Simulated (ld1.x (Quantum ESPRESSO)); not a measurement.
**A TM potential for Nb, from input to tests**

Do these settings give a usable potential? It is generated, then checked for transferability, scattering, ghosts and hardness.

Method: ld1.x (Quantum ESPRESSO) 7.5, PBE, scalar-relativistic.

## Step 1: The design

The settings as typed:

```
element                 : niobium (Nb, Z = 41)
type                    : norm-conserving Troullier–Martins (Kleinman–Bylander form)
frozen core             : [Kr]
valence charge          : 5
reference configuration : 4d4 5s1 5p0
partial waves           : 5s (bound): rc 2.80 bohr; 5p (bound, empty): rc 3.10 bohr; 4d (bound): rc 1.45 bohr
local potential         : the d channel
core correction         : not asked for
```

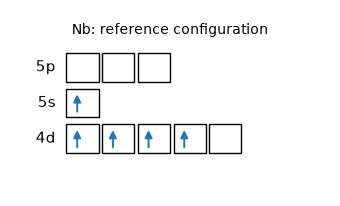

The outer shells as boxes. The arrows follow Hund's rule for the drawing; the calculation itself is spin-unpolarised.

An earlier all-electron run gives the scale for the radii.

All-electron outer shells of the reference configuration (PBE, scalar-relativistic, ld1.x):

```tsv
shell	level (eV)	outermost node (bohr)	outermost maximum (bohr)
4s	-58.39	0.53	1.04
4p	-34.52	0.54	1.12
5s	-3.98	1.41	3.08
4d	-3.04	0.55	1.49
5p	-1.11	1.63	4.26
```

## Step 2: Generation

Nb.in reads:

```
 &input
   title='Nb', zed=41., rel=1, dft='PBE', iswitch=3,
   config='[Kr] 4d4 5s1 5p0',
   nld=3, rlderiv=3.35, eminld=-2.0, emaxld=5.0, deld=0.02
 /
 &inputp
   pseudotype=2, tm=.true., lloc=2,
   nlcc=.false.,
   file_pseudopw='Nb.UPF', file_wfcaegen='ae.wfc', file_wfcncgen='nc.wfc', file_beta='beta', file_chi='chi'
 /
3
5S  1  0   1.00   0.00  2.80  2.80  0.0
5P  2  1   0.00   0.00  3.10  3.10  0.0
4D  3  2   4.00   0.00  1.45  1.45  0.0
 &test
   configts(1)='4d4 5s1 5p0'
 /
```

Run with:

```sh
$ ld1.x < Nb.in > Nb.out
```

The output, Nb.out (without the banner and most projector matrices):

```text
     Program LD1 v.7.5
     --------------------------- All-electron run ----------------------------

     Nb
     scalar relativistic calculation

     atomic number is 41.00
     dft =PBE   lsd =0 sic =0 latt =0  beta=0.20 tr2=1.0E-14
     Exchange-correlation= PBE
                           (   1   4   3   4   0   0   0)
     mesh =1227 r(mesh) = 100.62774 a.u. xmin = -7.00 dx = 0.01250
     1 Ry =  13.60569312 eV, c = 137.03599908

     n l     nl                  e(Ry)          e(Ha)          e(eV)
     1 0     1S 1( 2.00)     -1382.4059      -691.2029    -18808.5898
     2 0     2S 1( 2.00)      -193.3636       -96.6818     -2630.8458
     2 1     2P 1( 6.00)      -172.6539       -86.3269     -2349.0758
     3 0     3S 1( 2.00)       -32.2625       -16.1312      -438.9531
     3 1     3P 1( 6.00)       -25.4924       -12.7462      -346.8419
     4 0     4S 1( 2.00)        -4.2918        -2.1459       -58.3934
     4 1     4P 1( 6.00)        -2.5372        -1.2686       -34.5207
     3 2     3D 1(10.00)       -14.4271        -7.2136      -196.2913
     4 2     4D 1( 4.00)        -0.2234        -0.1117        -3.0401
     5 0     5S 1( 1.00)        -0.2927        -0.1463        -3.9817
     5 1     5P 1( 0.00)        -0.0816        -0.0408        -1.1108

     final scf error:  2.7E-15 reached in  33 iterations

     Etot =   -7639.229153 Ry,   -3819.614576 Ha, -103937.007546 eV

     Ekin =    7865.606760 Ry,    3932.803380 Ha,  107017.031802 eV
     Encl =  -18404.451792 Ry,   -9202.225896 Ha, -250405.323176 eV
     Eh   =    3136.952470 Ry,    1568.476235 Ha,   42680.412646 eV
     Exc  =    -237.336591 Ry,    -118.668295 Ha,   -3229.128818 eV

     normalization and overlap integrals

     s(1S/1S) =  1.000000  <r> =   0.0361  <r2> =    0.0018  r(max) =   0.0235
     s(2S/2S) =  1.000000  <r> =   0.1580  <r2> =    0.0294  r(max) =   0.1335
     s(2P/2P) =  1.000000  <r> =   0.1377  <r2> =    0.0232  r(max) =   0.1066
     s(3S/3S) =  1.000000  <r> =   0.4432  <r2> =    0.2251  r(max) =   0.3961
     s(3P/3P) =  1.000000  <r> =   0.4458  <r2> =    0.2314  r(max) =   0.3912
     s(4S/4S) =  1.000000  <r> =   1.1592  <r2> =    1.5246  r(max) =   1.0371
     s(4P/4P) =  1.000000  <r> =   1.3033  <r2> =    1.9519  r(max) =   1.1179
     s(3D/3D) =  1.000000  <r> =   0.4330  <r2> =    0.2261  r(max) =   0.3325
     s(4D/4D) =  1.000000  <r> =   2.2153  <r2> =    6.2771  r(max) =   1.4902
     s(5S/5S) =  1.000000  <r> =   3.7295  <r2> =   16.0135  r(max) =   3.0769
     s(5P/5P) =  1.000000  <r> =   5.4740  <r2> =   35.3447  r(max) =   4.2585

     ------------------------ End of All-electron run ------------------------

     --------------------- Generating NC pseudopotential ---------------------

      Generating local pot.: lloc=2, matching radius rcloc =   1.4500

      Wfc   5S  rcut= 2.819  Using Troullier-Martins method

      Wfc   5P  rcut= 3.116  Using Troullier-Martins method

     ------------------- End of pseudopotential generation -------------------

     [... the all-electron block is printed once more ...]


     Computing logarithmic derivative in   3.33742
     Computing logarithmic derivative in   3.33742
     Computing the partial wave expansion
     R is outside the sphere for l=    0 j= 0.00
     R is outside the sphere for l=    1 j= 0.00
       no projector for channel:   2

     ---------------------- Testing the pseudopotential ----------------------

     Nb
     scalar relativistic calculation

     atomic number is 41.00   valence charge is  5.00
     dft =PBE   lsd =0 sic =0 latt =0  beta=0.20 tr2=1.0E-14
     mesh =1227 r(mesh) = 100.62774 xmin = -7.00 dx = 0.01250

     n l     nl             e AE (Ry)        e PS (Ry)    De AE-PS (Ry)
     3 2     4D   1( 4.00)       -0.22345       -0.22343       -0.00002
     1 0     5S   1( 1.00)       -0.29265       -0.29265        0.00000
     2 1     5P   1( 0.00)       -0.08164       -0.08164       -0.00000

     eps = 2.0E-15  iter = 22

     Etot =   -7639.229153 Ry,   -3819.614576 Ha, -103937.007546 eV
     Etotps =    -9.612506 Ry,      -4.806253 Ha,    -130.784802 eV

     Ekin =      12.188586 Ry,       6.094293 Ha,     165.834167 eV
     Encl =     -28.676875 Ry,     -14.338437 Ha,    -390.168760 eV
     Ehrt =       9.193095 Ry,       4.596548 Ha,     125.078430 eV
     Ecxc =      -2.619307 Ry,      -1.309654 Ha,     -35.637490 eV
     Epseu=       0.301995 Ry,       0.150997 Ha,       4.108850 eV

     ---------------------- End of pseudopotential test ----------------------
```

Wall time 1.6 s (1 thread of Neoverse-V1, shared host). This counts the later configuration tests of the new file too.

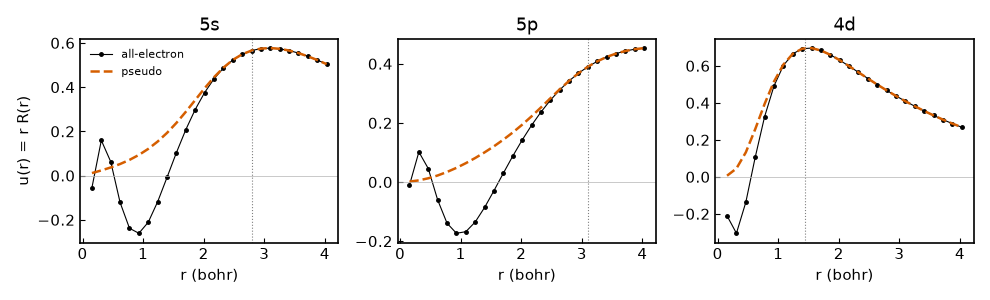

Bound waves of the atom and their pseudo partners (5s, 5p, 4d), with the matching radii dotted. The curves join 26 sampled radii, too few to resolve the innermost nodes.

## Step 3: Testing the new file in other configurations

Nb.test.in reads:

```
 &input
   title='Nb', zed=41., rel=1, dft='PBE', iswitch=2,
   config='[Kr] 4d4 5s1 5p0'
 /
 &test
   file_pseudo='Nb.UPF', nconf=8,
   configts(1)='4d4 5s1 5p0',
   configts(2)='4d4 5s0 5p0',
   configts(3)='4d3 5s0 5p0',
   configts(4)='4d2 5s0 5p0',
   configts(5)='4d4.5 5s0.5 5p0',
   configts(6)='4d4 5s0.5 5p0',
   configts(7)='4d5 5s0 5p0',
   configts(8)='4d3 5s1 5p0'
 /
```

Run with:

```sh
$ ld1.x < Nb.test.in > Nb.test.out
```

Nb.test.out, the pseudopotential blocks, each with the warnings that came before it:

```text
     ---------------------- Testing the pseudopotential ----------------------

     Nb
     scalar relativistic calculation

     atomic number is 41.00   valence charge is  5.00
     dft =PBE   lsd =0 sic =0 latt =0  beta=0.20 tr2=1.0E-14
     mesh =1227 r(mesh) = 100.62774 xmin = -7.00 dx = 0.01250

     n l     nl             e AE (Ry)        e PS (Ry)    De AE-PS (Ry)
     3 2     4D   1( 4.00)       -0.22345       -0.22343       -0.00002
     1 0     5S   1( 1.00)       -0.29265       -0.29265        0.00000
     2 1     5P   1( 0.00)       -0.08164       -0.08164       -0.00000

     eps = 3.9E-15  iter = 22

     Etot =   -7639.229153 Ry,   -3819.614576 Ha, -103937.007546 eV
     Etotps =    -9.612506 Ry,      -4.806253 Ha,    -130.784802 eV

     Ekin =      12.188586 Ry,       6.094293 Ha,     165.834167 eV
     Encl =     -28.676875 Ry,     -14.338437 Ha,    -390.168759 eV
     Ehrt =       9.193095 Ry,       4.596548 Ha,     125.078430 eV
     Ecxc =      -2.619307 Ry,      -1.309654 Ha,     -35.637490 eV
     Epseu=       0.301995 Ry,       0.150997 Ha,       4.108850 eV

     ---------------------- End of pseudopotential test ----------------------

     ---------------------- Testing the pseudopotential ----------------------

     Nb
     scalar relativistic calculation

     atomic number is 41.00   valence charge is  5.00
     dft =PBE   lsd =0 sic =0 latt =0  beta=0.20 tr2=1.0E-14
     mesh =1227 r(mesh) = 100.62774 xmin = -7.00 dx = 0.01250

     n l     nl             e AE (Ry)        e PS (Ry)    De AE-PS (Ry)
     3 2     4D   1( 4.00)       -0.68415       -0.67910       -0.00505  !
     1 0     5S   1( 0.00)       -0.69244       -0.68697       -0.00547  !
     2 1     5P   1( 0.00)       -0.42277       -0.41933       -0.00344

     eps = 4.9E-16  iter = 11

     Etot =   -7638.741336 Ry,   -3819.370668 Ha, -103930.370459 eV
     Etotps =    -9.126335 Ry,      -4.563167 Ha,    -124.170112 eV
     dEtot_ae =       0.487817 Ry
     dEtot_ps =       0.486171 Ry,   Delta E=       0.001646 Ry

     Ekin =      12.862142 Ry,       6.431071 Ha,     174.998353 eV
     Encl =     -26.729901 Ry,     -13.364950 Ha,    -363.678828 eV
     Ehrt =       7.092156 Ry,       3.546078 Ha,      96.493699 eV
     Ecxc =      -2.350732 Ry,      -1.175366 Ha,     -31.983336 eV

     ---------------------- End of pseudopotential test ----------------------

     Warning: n=2, l=1 expected 0 nodes, found 1
     ---------------------- Testing the pseudopotential ----------------------

     Nb
     scalar relativistic calculation

     atomic number is 41.00   valence charge is  5.00
     dft =PBE   lsd =0 sic =0 latt =0  beta=0.20 tr2=1.0E-14
     mesh =1227 r(mesh) = 100.62774 xmin = -7.00 dx = 0.01250

     n l     nl             e AE (Ry)        e PS (Ry)    De AE-PS (Ry)
     3 2     4D   1( 3.00)       -1.40379       -1.39889       -0.00490
     1 0     5S   1( 0.00)       -1.24362       -1.22683       -0.01679  !
     2 1     5P   1( 0.00)       -0.89815       -0.89815        0.00000

     eps = 5.6E-15  iter = 12

     Etot =   -7637.709395 Ry,   -3818.854697 Ha, -103916.330190 eV
     Etotps =    -8.099871 Ry,      -4.049936 Ha,    -110.204360 eV
     dEtot_ae =       1.519758 Ry
     dEtot_ps =       1.512635 Ry,   Delta E=       0.007123 Ry

     Ekin =      11.197841 Ry,       5.598920 Ha,     152.354386 eV
     Encl =     -21.922367 Ry,     -10.961184 Ha,    -298.269001 eV
     Ehrt =       4.419756 Ry,       2.209878 Ha,      60.133847 eV
     Ecxc =      -1.795101 Ry,      -0.897550 Ha,     -24.423591 eV

     ---------------------- End of pseudopotential test ----------------------

     Warning: n=1, l=0 expected 0 nodes, found 1
     ---------------------- Testing the pseudopotential ----------------------

     Nb
     scalar relativistic calculation

     atomic number is 41.00   valence charge is  5.00
     dft =PBE   lsd =0 sic =0 latt =0  beta=0.20 tr2=1.0E-14
     mesh =1227 r(mesh) = 100.62774 xmin = -7.00 dx = 0.01250

     n l     nl             e AE (Ry)        e PS (Ry)    De AE-PS (Ry)
     3 2     4D   1( 2.00)       -2.24874       -2.24495       -0.00379
     1 0     5S   1( 0.00)       -1.87832       -1.87832        0.00000
     2 1     5P   1( 0.00)       -1.46106       -1.46106        0.00000

     eps = 4.0E-15  iter = 14

     Etot =   -7635.892190 Ry,   -3817.946095 Ha, -103891.605858 eV
     Etotps =    -6.286457 Ry,      -3.143228 Ha,     -85.531601 eV
     dEtot_ae =       3.336963 Ry
     dEtot_ps =       3.326049 Ry,   Delta E=       0.010914 Ry

     Ekin =       8.456469 Ry,       4.228234 Ha,     115.056118 eV
     Encl =     -15.714595 Ry,      -7.857297 Ha,    -213.807953 eV
     Ehrt =       2.124621 Ry,       1.062310 Ha,      28.906938 eV
     Ecxc =      -1.152951 Ry,      -0.576476 Ha,     -15.686703 eV

     ---------------------- End of pseudopotential test ----------------------

     ---------------------- Testing the pseudopotential ----------------------

     Nb
     scalar relativistic calculation

     atomic number is 41.00   valence charge is  5.00
     dft =PBE   lsd =0 sic =0 latt =0  beta=0.20 tr2=1.0E-14
     mesh =1227 r(mesh) = 100.62774 xmin = -7.00 dx = 0.01250

     n l     nl             e AE (Ry)        e PS (Ry)    De AE-PS (Ry)
     3 2     4D   1( 4.50)       -0.17735       -0.17650       -0.00085
     1 0     5S   1( 0.50)       -0.27163       -0.27222        0.00059
     2 1     5P   1( 0.00)       -0.07193       -0.07255        0.00062

     eps = 5.0E-15  iter = 29

     Etot =   -7639.188137 Ry,   -3819.594068 Ha, -103936.449497 eV
     Etotps =    -9.571034 Ry,      -4.785517 Ha,    -130.220548 eV
     dEtot_ae =       0.041016 Ry
     dEtot_ps =       0.041472 Ry,   Delta E=      -0.000456 Ry

     Ekin =      12.896687 Ry,       6.448343 Ha,     175.468361 eV
     Encl =     -29.348669 Ry,     -14.674334 Ha,    -399.308982 eV
     Ehrt =       9.425898 Ry,       4.712949 Ha,     128.245881 eV
     Ecxc =      -2.685451 Ry,      -1.342725 Ha,     -36.537421 eV
     Epseu=       0.140501 Ry,       0.070250 Ha,       1.911612 eV

     ---------------------- End of pseudopotential test ----------------------

     ---------------------- Testing the pseudopotential ----------------------

     Nb
     scalar relativistic calculation

     atomic number is 41.00   valence charge is  5.00
     dft =PBE   lsd =0 sic =0 latt =0  beta=0.20 tr2=1.0E-14
     mesh =1227 r(mesh) = 100.62774 xmin = -7.00 dx = 0.01250

     n l     nl             e AE (Ry)        e PS (Ry)    De AE-PS (Ry)
     3 2     4D   1( 4.00)       -0.44328       -0.44174       -0.00154
     1 0     5S   1( 0.50)       -0.48563       -0.48438       -0.00126
     2 1     5P   1( 0.00)       -0.24426       -0.24368       -0.00058

     eps = 5.0E-15  iter = 28

     Etot =   -7639.035245 Ry,   -3819.517623 Ha, -103934.369304 eV
     Etotps =    -9.418786 Ry,      -4.709393 Ha,    -128.149112 eV
     dEtot_ae =       0.193907 Ry
     dEtot_ps =       0.193720 Ry,   Delta E=       0.000188 Ry

     Ekin =      12.515876 Ry,       6.257938 Ha,     170.287162 eV
     Encl =     -27.755011 Ry,     -13.877506 Ha,    -377.626168 eV
     Ehrt =       8.134628 Ry,       4.067314 Ha,     110.677252 eV
     Ecxc =      -2.486923 Ry,      -1.243461 Ha,     -33.836306 eV
     Epseu=       0.172644 Ry,       0.086322 Ha,       2.348947 eV

     ---------------------- End of pseudopotential test ----------------------

     ---------------------- Testing the pseudopotential ----------------------

     Nb
     scalar relativistic calculation

     atomic number is 41.00   valence charge is  5.00
     dft =PBE   lsd =0 sic =0 latt =0  beta=0.20 tr2=1.0E-14
     mesh =1227 r(mesh) = 100.62774 xmin = -7.00 dx = 0.01250

     n l     nl             e AE (Ry)        e PS (Ry)    De AE-PS (Ry)
     3 2     4D   1( 5.00)       -0.14045       -0.13949       -0.00096
     1 0     5S   1( 0.00)       -0.25480       -0.25618        0.00139
     2 1     5P   1( 0.00)       -0.06511       -0.06638        0.00127

     eps = 1.7E-15  iter =  9

     Etot =   -7639.135845 Ry,   -3819.567922 Ha, -103935.738028 eV
     Etotps =    -9.517711 Ry,      -4.758856 Ha,    -129.495057 eV
     dEtot_ae =       0.093308 Ry
     dEtot_ps =       0.094795 Ry,   Delta E=      -0.001487 Ry

     Ekin =      13.501835 Ry,       6.750917 Ha,     183.701821 eV
     Encl =     -29.898413 Ry,     -14.949207 Ha,    -406.788635 eV
     Ehrt =       9.621081 Ry,       4.810540 Ha,     130.901475 eV
     Ecxc =      -2.742214 Ry,      -1.371107 Ha,     -37.309718 eV

     ---------------------- End of pseudopotential test ----------------------

     ---------------------- Testing the pseudopotential ----------------------

     Nb
     scalar relativistic calculation

     atomic number is 41.00   valence charge is  5.00
     dft =PBE   lsd =0 sic =0 latt =0  beta=0.20 tr2=1.0E-14
     mesh =1227 r(mesh) = 100.62774 xmin = -7.00 dx = 0.01250

     n l     nl             e AE (Ry)        e PS (Ry)    De AE-PS (Ry)
     3 2     4D   1( 3.00)       -0.83799       -0.84013        0.00214
     1 0     5S   1( 1.00)       -0.77168       -0.76916       -0.00252
     2 1     5P   1( 0.00)       -0.47853       -0.57646        0.09792  !

     eps = 3.9E-15  iter = 31

     Etot =   -7638.713366 Ry,   -3819.356683 Ha, -103929.989915 eV
     Etotps =    -9.095970 Ry,      -4.547985 Ha,    -123.756977 eV
     dEtot_ae =       0.515786 Ry
     dEtot_ps =       0.516536 Ry,   Delta E=      -0.000749 Ry

     Ekin =      10.765315 Ry,       5.382658 Ha,     146.469575 eV
     Encl =     -24.612667 Ry,     -12.306334 Ha,    -334.872398 eV
     Ehrt =       6.427228 Ry,       3.213614 Ha,      87.446891 eV
     Ecxc =      -2.132647 Ry,      -1.066323 Ha,     -29.016134 eV
     Epseu=       0.456801 Ry,       0.228400 Ha,       6.215088 eV

     ---------------------- End of pseudopotential test ----------------------
```

The tests as a table, with energies relative to 4d4 5s1 5p0. A star marks tests that logged a warning.

| valence configuration | charge | ΔE all-electron (eV) | error AE − PS (meV) |
| --- | --- | --- | --- |
| 4d4 5s0 5p0 | +1 | 6.637 | +22 |
| 4d3 5s0 5p0 * | +2 | 20.677 | +97 |
| 4d2 5s0 5p0 * | +3 | 45.402 | +148 |
| 4d4.5 5s0.5 5p0 | 0 | 0.558 | -6.2 |
| 4d4 5s0.5 5p0 | +0.5 | 2.638 | +2.6 |
| 4d5 5s0 5p0 | 0 | 1.270 | -20 |
| 4d3 5s1 5p0 | +1 | 7.018 | -10 |

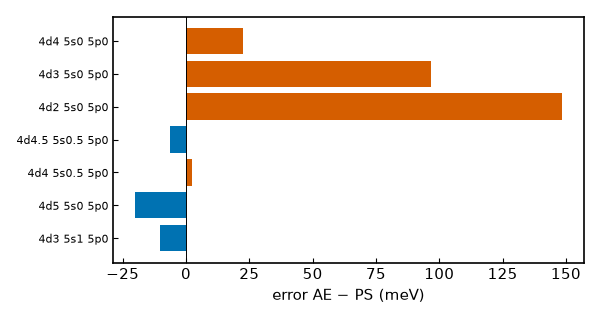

Error of the potential in each test configuration.

## Step 4: Does it scatter like the atom?

Taken from the files of the generation run. The phase is arctan(r·u′/u) with u = r·R, unwrapped, with energies in Ry. A pole is an energy at which the radial function vanishes at the test radius. The pseudo phase is shifted by a multiple of π to meet the all-electron one at the reference energy. Levels narrower than the energy grid can be missing from the poles. The last column is the largest difference on the grid between −1 and +1 Ry.

| channel | radius (bohr) | reference (Ry) | poles AE | poles PS | window around the reference with phases within 0.05 rad (Ry) | largest difference near zero (rad) |
| --- | --- | --- | --- | --- | --- | --- |
| s | 3.34 | -0.29 | 0.96 | 0.86, 3.46 | below 1.4 | 0.021 |
| p | 3.34 | -0.08 | 1.80 | -1.53, 1.64 | -1.4 to 2.2 | 0.015 |
| d | 3.34 | -0.22 | 0.01, 3.45 | 0.01, 3.44 | the whole range | 0.001 |

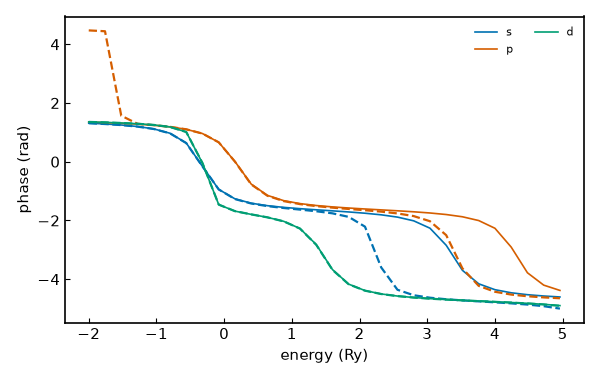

All-electron (solid) and pseudo (dashed) phases against energy.

## Step 5: Cutoff and ghost test in a Bessel basis

A separate test, outside the generator: the pseudo-atom's Hamiltonian at the reference potential is diagonalised in spherical Bessel functions j_l(qr) that vanish at 20 bohr, with q² up to the cutoff.

All-electron valence levels (Ry): 5s -0.2927, 5p -0.0816, 4d -0.2235. The lowest levels of each channel (Ry) by cutoff; the last column sums, over occupied levels, occupation times the distance from the level at 400 Ry. A positive value at high cutoff is not a bound level.

```
cutoff (Ry)     s #1     s #2     p #1     p #2     d #1    f #1  Σ f·Δε (mRy)
          8  -3.7858  -0.2910  -0.0817   0.0483  -0.0121  0.1018         846.9
         15  -5.5482  -0.2926  -0.9722  -0.0815  -0.1203  0.1018         412.6
         25  -6.0302  -0.2927  -1.4169  -0.0816  -0.2011  0.1018          89.1
         35  -6.0910  -0.2927  -1.5143  -0.0816  -0.2195  0.1018          15.5
         40  -6.0957  -0.2927  -1.5226  -0.0816  -0.2220  0.1018           5.8
         50  -6.0965  -0.2927  -1.5285  -0.0816  -0.2232  0.1018           1.0
         55  -6.0965  -0.2927  -1.5289  -0.0816  -0.2233  0.1018           0.4
         70  -6.0968  -0.2927  -1.5291  -0.0816  -0.2234  0.1018           0.1
        400  -6.0971  -0.2927  -1.5293  -0.0816  -0.2234  0.1018           0.0
```

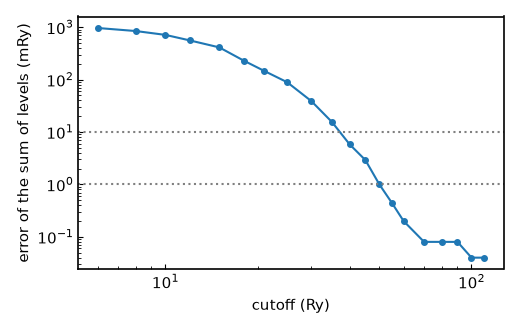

Occupation-weighted error of the valence levels against the cutoff; the dotted lines mark 10 and 1 mRy.

The sum stays within 10 mRy from 40 Ry and within 1 mRy from 55 Ry. The sum leaves out empty levels, which can need more. Ghost test: ghost states, bound below the all-electron valence or empty levels of the same l: s at -83.0 eV, p at -20.8 eV.

## Step 6: What came out

| quantity | value |
| --- | --- |
| cutoffs for 10 and 1 mRy, occupied levels | 40 Ry and 55 Ry |
| bound ghosts | s at -82.96 eV, p at -20.81 eV |
| largest test error (AE − PS) | +148 meV, for 4d2 5s0 5p0 (one of 2 tests with a warning) |
| largest phase difference near zero energy, channels read | 0.021 rad |

What this shows: A bound ghost (s, p) makes it unfit for use: electrons can fall into a state that the atom doesn't have. By total energies transferability is poor: the largest error is 148 meV on 45.4 eV, for 4d2 5s0 5p0. That test lies far up in energy; among those under 40 eV, nearer to bonding, the largest error is 97 meV. It counts as of middling hardness, with 40 Ry needed at the looser tolerance. The slowest occupied level is 4d: taken alone it needs 45 Ry to come within 1 mRy, against 10 Ry for 5s. Near zero energy the phases of the channels with partial waves agree within 0.021 rad. The pseudo curves have a pole with no partner nearby in the atom's: p at -1.53 Ry.
